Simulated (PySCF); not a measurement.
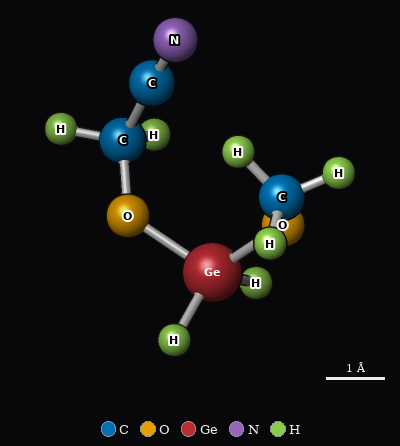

*The input geometry (ball-and-stick view, seen at a tilt). Sticks mark near contacts.*

# Run report: C$_{3}$H$_{7}$GeNO$_{2}$, NMR shielding calculation

System: C$_{3}$H$_{7}$GeNO$_{2}$.
Method: GIAO CAM-B3LYP/pcSseg-0 NMR shielding, non-relativistic, gas phase (PySCF 2.14.0).

The geometry comes from this level: GFN2-xTB. It belongs to a series of runs on one base structure; here: CAM-B3LYP/pcSseg-0; aux def2-universal-jkfit. Figures and captions count atoms from 1; the log counts them from 0 in places.

### Input file
```
{"job": {"kind": "nmr", "xc": "CAM-B3LYP", "basis": "pcSseg-0", "pop": true, "scf": {"aux": "def2-universal-jkfit"}}, "charge": 0, "multiplicity": 1}
C      1.807119     0.647319     1.014563
O      1.384903     0.647129    -0.337364
Ge     0.666207    -0.614910    -1.289870
O     -0.891346    -1.160169    -0.647462
C     -2.021845    -0.377227    -0.340625
C     -1.822329     0.415371     0.855295
N     -1.618371     1.019330     1.803907
H      2.233390     1.632284     1.208946
H      2.567584    -0.115641     1.192484
H      0.967788     0.482317     1.693744
H      1.358999    -1.941898    -1.264101
H      0.511858     0.131461    -2.579546
H     -2.858736    -1.068331    -0.169189
H     -2.285900     0.302490    -1.162948
```

The first line tells a small driver script what to run in PySCF; the rest is the geometry in Å.

Machine: 1 CPU thread, shared host.

Launched with:
```bash
OMP_NUM_THREADS=1 python <driver script> task.json out
```

### The program's output
```
final grid: 117680 points
cycle   1  E = -2397.3989243190  dE = -8.052e-02  |g| = 9.847e-01  |ddm| = 3.855e+00
cycle   2  E = -2397.2151353796  dE =  1.838e-01  |g| = 1.423e+00  |ddm| = 2.887e+00
cycle   3  E = -2397.5859052702  dE = -3.708e-01  |g| = 1.563e-01  |ddm| = 1.645e+00
cycle   4  E = -2397.5893667715  dE = -3.462e-03  |g| = 8.586e-02  |ddm| = 2.040e-01
cycle   5  E = -2397.5908225939  dE = -1.456e-03  |g| = 8.653e-03  |ddm| = 9.451e-02
cycle   6  E = -2397.5908374448  dE = -1.485e-05  |g| = 3.260e-03  |ddm| = 1.230e-02
cycle   7  E = -2397.5908392711  dE = -1.826e-06  |g| = 1.391e-03  |ddm| = 5.133e-03
cycle   8  E = -2397.5908396389  dE = -3.678e-07  |g| = 3.282e-04  |ddm| = 1.869e-03
cycle   9  E = -2397.5908396632  dE = -2.429e-08  |g| = 6.716e-05  |ddm| = 4.616e-04
cycle  10  E = -2397.5908396647  dE = -1.592e-09  |g| = 9.374e-06  |ddm| = 1.955e-04
cycle  11  E = -2397.5908396648  dE = -5.366e-11  |g| = 4.744e-06  |ddm| = 2.439e-05
converged SCF energy = -2397.5908396648

GIAO shielding tensors (ppm)
atom      isotropic    diamagn.    paramagn.     s11        s22        s33       span
  0 C      133.789     245.362    -111.573    102.036    109.720    189.611     87.575
  1 O      318.474     402.405     -83.930    218.341    323.132    413.949    195.608
  2 Ge    1496.718    2747.394   -1250.676   1424.094   1472.054   1594.007    169.913
  3 O      314.093     403.755     -89.662    244.527    288.104    409.647    165.119
  4 C      138.249     227.833     -89.584    112.158    121.300    181.289     69.132
  5 C       60.079     286.688    -226.609    -62.103    -54.254    296.594    358.697
  6 N      -45.543     320.897    -366.441   -211.807   -200.847    276.023    487.830
  7 H       28.636      29.168      -0.531     24.035     26.200     35.674     11.638
  8 H       29.525      29.640      -0.116     25.223     26.952     36.399     11.177
  9 H       28.939      31.029      -2.091     23.421     29.060     34.335     10.915
 10 H       27.248      29.921      -2.672     19.643     22.605     39.498     19.855
 11 H       27.316      29.953      -2.637     19.951     22.477     39.520     19.570
 12 H       28.029      25.111       2.918     22.247     27.305     34.535     12.288
 13 H       28.891      26.037       2.854     24.021     28.018     34.635     10.613
```

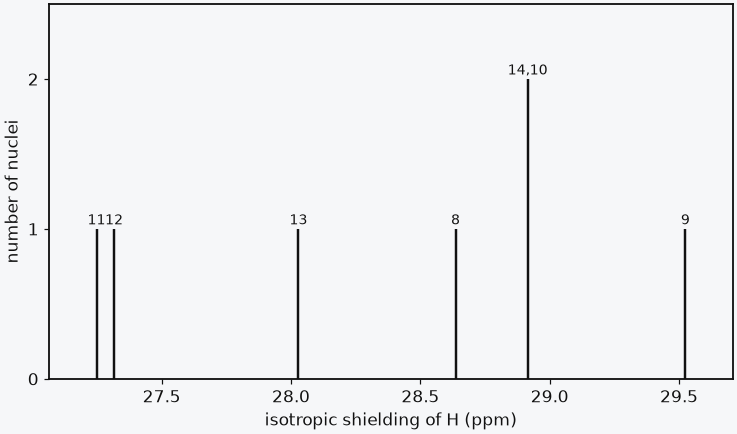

*Isotropic shieldings of the hydrogen nuclei in this fixed geometry, labelled by atom number; shielding grows to the right, so chemical shift grows to the left.*

The least shielded is H11 (27.2 ppm), the most shielded H9 (29.5 ppm).

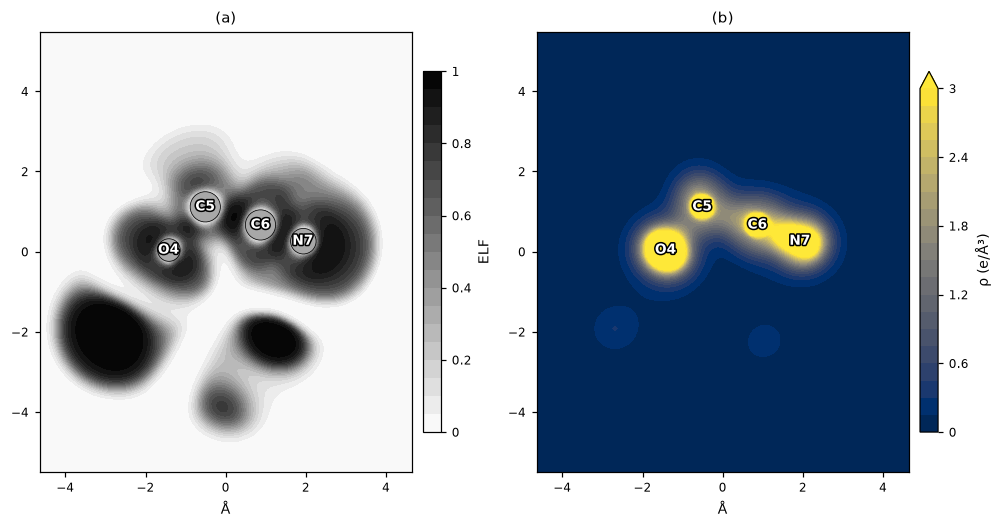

*(a) electron localisation function; (b) total electron density on the plane of atoms O4, C5 and C6. Grey discs, where drawn, cover atomic cores.*

The section cuts through O, C and N sites. C–N (1.14 Å): ρ at the midpoint is about 3.5 e/Å³; the ELF peaks at about 0.90 between the atoms (a double or triple bond). C–C (1.45 Å): ρ at the midpoint is about 1.8 e/Å³; the ELF peaks at about 0.95 between the atoms, which marks a covalent bond.

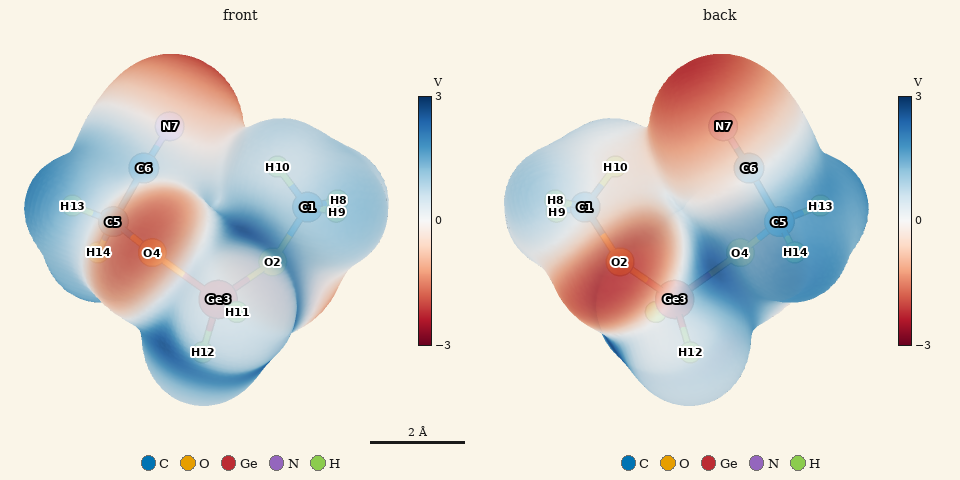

*The electrostatic potential painted on the density surface at 0.004 e/bohr³, seen at a tilt and from behind; the colour scale runs from red (negative) to blue (positive).*

Its dipole moment is 2.63 D.

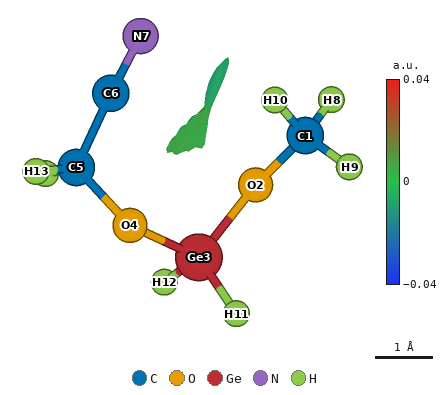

*Non-covalent interaction (NCI) plot: the surface where the reduced density gradient is 0.6, for densities under 0.05 a.u., coloured by sign(λ₂)ρ; seen at a tilt.*

Between H10 on one side and N7 on the other: a weak, van der Waals-like contact (green).

### Summary

```json
{"quantity": "outcome", "value": "converged"}
{"quantity": "total energy", "value": "−2397.590840 hartree"}
{"quantity": "HOMO", "value": "−9.36 eV"}
{"quantity": "LUMO", "value": "1.29 eV"}
{"quantity": "dipole moment", "value": "2.63 D"}
{"quantity": "isotropic shielding, C", "value": "60.1 to 138.2 ppm"}
{"quantity": "isotropic shielding, O", "value": "314.1 to 318.5 ppm"}
{"quantity": "isotropic shielding, Ge", "value": "1496.7 ppm"}
{"quantity": "isotropic shielding, N", "value": "−45.5 ppm"}
{"quantity": "isotropic shielding, H", "value": "27.2 to 29.5 ppm"}
{"quantity": "wall time", "value": "29 s"}
{"quantity": "peak memory", "value": "0.61 GiB"}
```

### Remarks

Settings chosen away from the usual ones: CAM-B3LYP/pcSseg-0; aux def2-universal-jkfit. Spin–orbit coupling is left out, which matters for the heavy atoms.

Hardware used: one thread of Arm Neoverse N1. The machine was shared with other jobs.
